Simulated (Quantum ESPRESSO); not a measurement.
# Band structure of CF

A single layer of CF with a hexagonal cell, 3.2 Å from its lowest to its highest nuclei, a = 2.607 Å in the plane. The bands below were taken from a PBE calculation by Quantum ESPRESSO (a plane-wave cutoff of 1007 eV). Dots are the computed points. Zero is the top of the valence band.

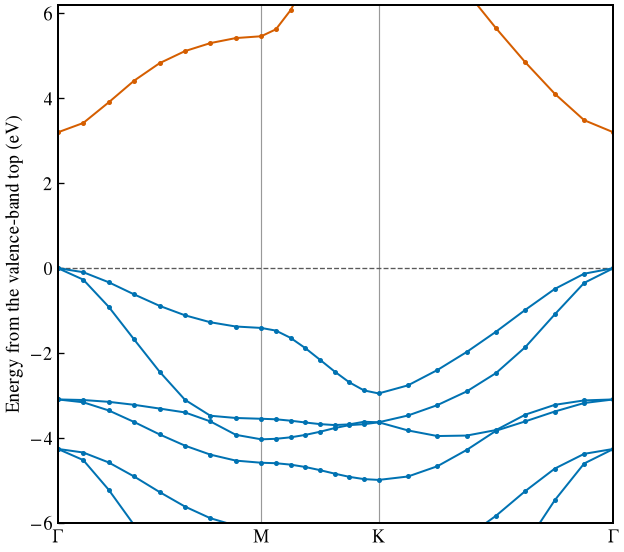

Both band edges lie at Γ on this path. The smallest gap on the path, 3.20 eV, is a vertical one to within 0.01 eV. Gaps from PBE tend to fall short of measured ones, often by a third or more.

| point | highest filled (eV) | lowest empty (eV) | difference (eV) |
| --- | --- | --- | --- |
| Γ | 0.00 | 3.20 | 3.20 |
| M | −1.41 | 5.46 | 6.87 |
| K | −2.95 | 8.92 | 11.87 |

Some of these levels lie outside the frame of the plot.

Wall times in the study that this comes from, which may hold more runs than are used here (Quantum ESPRESSO's pw.x, PBE, CF, 4 atoms, cutoff 74 Ry), all on 8 MPI ranks of Arm Neoverse V1, shared host:

| run | k-mesh | wall time |
| --- | --- | --- |
| SCF | 15×15×1 | 8.4 s |
| bands at fixed density | – | 3 s |

Each time is that of one step. Some steps read the files of earlier runs, which need not all be listed here.

[This study's Quantum ESPRESSO runs used version 7.5.]
